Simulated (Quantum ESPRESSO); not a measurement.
# Energy of FeGe against its magnetic moment

FeGe in the cubic space group P2₁3, a = 4.700 Å. The total spin moment was held at a series of values (the cell holds 8 atoms), computed with PBE in Quantum ESPRESSO (a plane-wave cutoff of 544 eV and 8 × 8 × 8 k-points). The second plot shows the slope dE/dM, which is the magnetic field needed to hold each moment (1 meV/μB is 17.3 T). Energies count from the state without a moment.

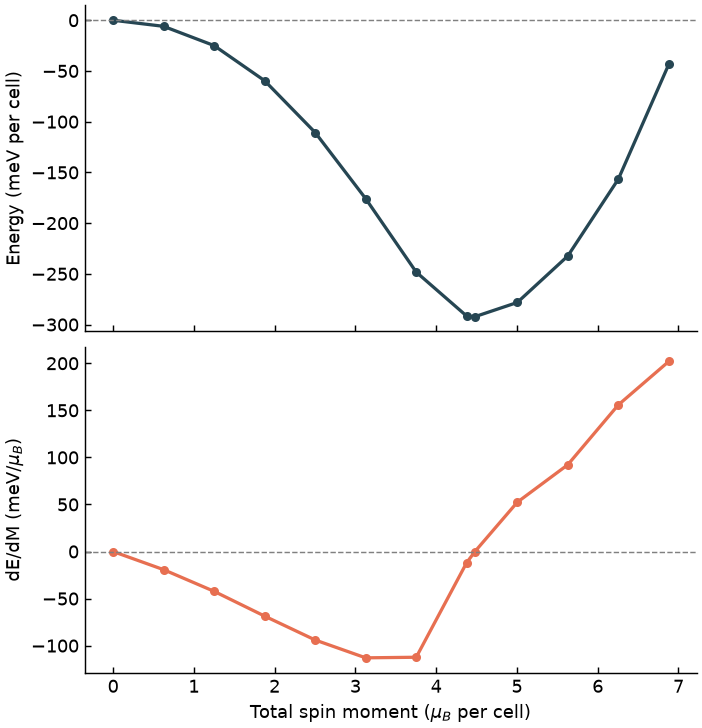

The curve falls from the start: without spin the crystal is unstable towards a moment, as by Stoner's criterion. A run with a free moment settles at 4.48 μB per cell, where the slope vanishes. The lowest point of the curve is 292 meV below the state without spin. Holding 6.88 μB would take about 3500 T. Only uniform moments are compared here; antiferromagnetic orders would need separate runs.

Wall times in the study that this comes from, which may hold more runs than are used here (Quantum ESPRESSO's pw.x, SCF, PBE, spin-polarised, FeGe, 8 atoms, k-mesh 8×8×8, cutoff 544.2 eV): 13 runs, 98 s to 2.2 min each, on 4 MPI ranks of Arm Neoverse V2, shared host.

[This study's Quantum ESPRESSO runs used version 7.5.]
